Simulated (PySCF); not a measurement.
# Hf⁺: atomic calculation

System: Hf⁺, configuration 1s2 2s2 2p6 3s2 3p6 3d10 4s2 4p6 4d10 4f14 5s2 5p6 5d3, multiplicity 4.
Method: unrestricted HF, aug-cc-pwCVTZ-PP with ECP60, scalar-relativistic core potential (PySCF).

### The input
```python
from pyscf import gto, scf, dft, mp, cc
mol = gto.M(atom="Hf 0 0 0", charge=1, spin=3, symmetry="D2h",
            basis="aug-cc-pwCVTZ-PP",
            ecp="aug-cc-pwCVTZ-PP")
mf = scf.UHF(mol)
mf.irrep_nelec = {'Ag': (1, 1), 'B1g': (1, 0), 'B2g': (1, 0), 'B3g': (1, 0), 'B1u': (1, 1), 'B2u': (1, 1), 'B3u': (1, 1)}
mf.kernel()
```

The script is an equivalent of what the driver set up; the driver started from orbitals of its own, so the log can be shorter than this script's would be, and it computed the properties (radii, ⟨L²⟩, response) afterwards. It held the occupations shell by shell, which the script's counts by irreducible representation don't always enforce.

### Log (extracts)
```
damping factor = 0
level_shift factor = 0
DIIS = <class 'pyscf.scf.diis.CDIIS'>
diis_start_cycle = 1
diis_space = 10
diis_damp = 0
SCF conv_tol = 1e-09
SCF conv_tol_grad = None
number electrons alpha = 7  beta = 4
cycle= 1 E= -47.6718694759748  delta_E= -0.00437  |g|= 0.0225  |ddm|= 0.0386
cycle= 2 E= -47.6720603939898  delta_E= -0.000191  |g|= 0.0051  |ddm|= 0.009
cycle= 3 E= -47.6720719690294  delta_E= -1.16e-05  |g|= 0.000345  |ddm|= 0.00373
cycle= 4 E= -47.6720721185785  delta_E= -1.5e-07  |g|= 0.000103  |ddm|= 0.000718
cycle= 5 E= -47.672072126913  delta_E= -8.33e-09  |g|= 8.09e-06  |ddm|= 0.000196
cycle= 6 E= -47.6720721269849  delta_E= -7.19e-11  |g|= 6.96e-07  |ddm|= 1.86e-05
converged SCF energy = -47.6720721269849  <S^2> = 3.7554438  2S+1 = 4.002721
```

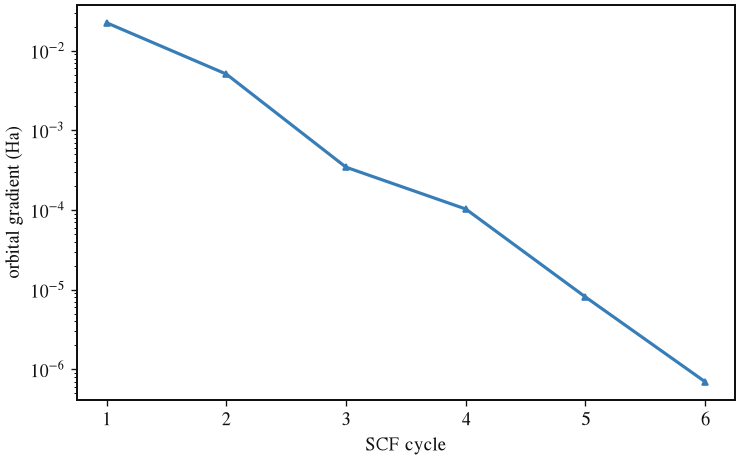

Convergence: orbital gradient against the SCF cycle. The residual falls at every step. It goes from 0.022 to 7.0×10⁻⁷ in 6 steps.

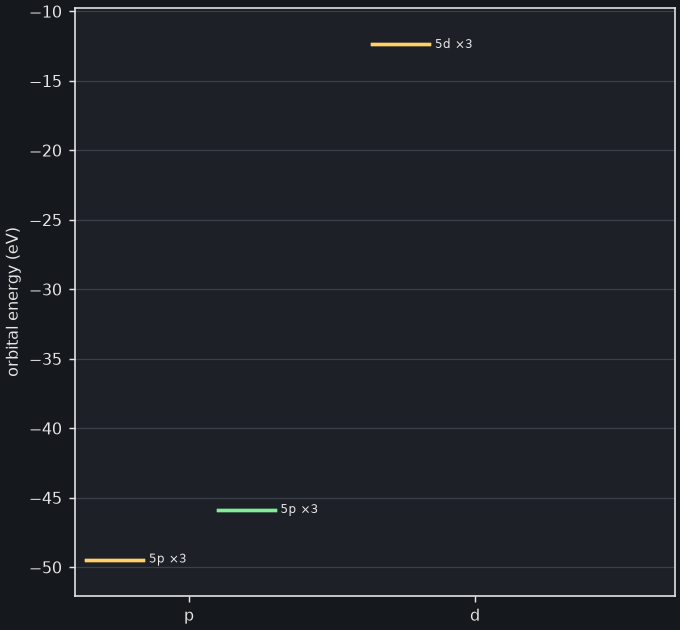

Orbital energies of the mean field, from the top down to −49.5 eV, by angular momentum, α spin at the left of each column and β at the right; ×n counts the orbitals under one label. The highest filled orbital is 5d α at −12.4 eV, the lowest empty one s α at −6.30 eV.

### Results in brief

| quantity | value |
| --- | --- |
| outcome | converged |
| total energy (valence electrons, under a core potential) | −47.672072 hartree |
| ⟨S²⟩ | 3.755 |
| ⟨L²⟩ | 12.04 |
| SCF iterations | 6 |
| hardware | 1 CPU thread, shared host |
| CPU time | 3.5 s (integrals apart) |

### Remarks

This is not the ground configuration of the species.
